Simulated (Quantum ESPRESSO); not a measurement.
# Which band structure is which?

WO₂ and WS₂ in single layers of one structure, both calculated in Quantum ESPRESSO with the PBE functional and spin–orbit coupling. They differ in one element alone, O and S, which stand in one column of the periodic table. Each panel has its zero at its own valence-band top.

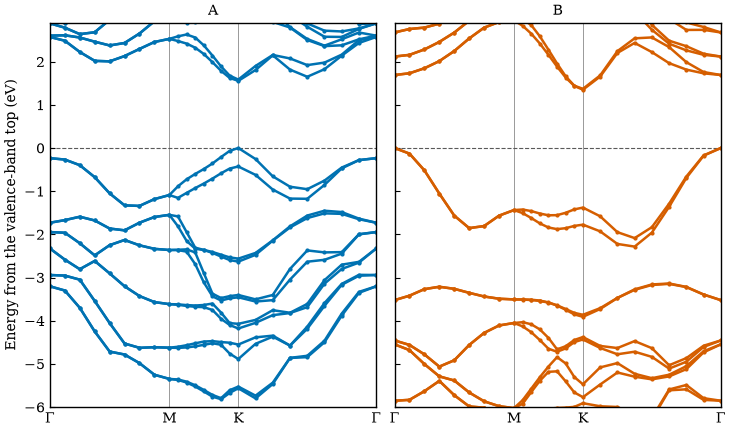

**Which panel shows which compound? The gap rises down the column in these runs.**

A is WS₂ and B is WO₂.

| compound | a (Å) | gap on the path (eV) | kind | valence top | conduction bottom |
| --- | --- | --- | --- | --- | --- |
| WO₂ | 2.83 | 1.35 | indirect | Γ | K |
| WS₂ | 3.19 | 1.55 | direct | K | K |

WO₂ is indirect and WS₂ is direct. Spin–orbit coupling is included.

Measured cost of this study's runs, whether or not they are used above (Quantum ESPRESSO's pw.x, PBE, spin-orbit, 3 atoms), all on 4 MPI ranks of Arm Neoverse V1, shared host:

| run | formula | k-mesh | cutoff | wall time |
| --- | --- | --- | --- | --- |
| SCF | WO2 | 12×12×1 | 72 Ry | 57 s |
| bands at fixed density | WO2 | – | 72 Ry | 29 s |
| SCF | WS2 | 12×12×1 | 62 Ry | 82 s |
| bands at fixed density | WS2 | – | 62 Ry | 32 s |

Each time is that of one step. Some steps read the files of earlier runs, which need not all be listed here.

[This study's Quantum ESPRESSO runs used version 7.5.]
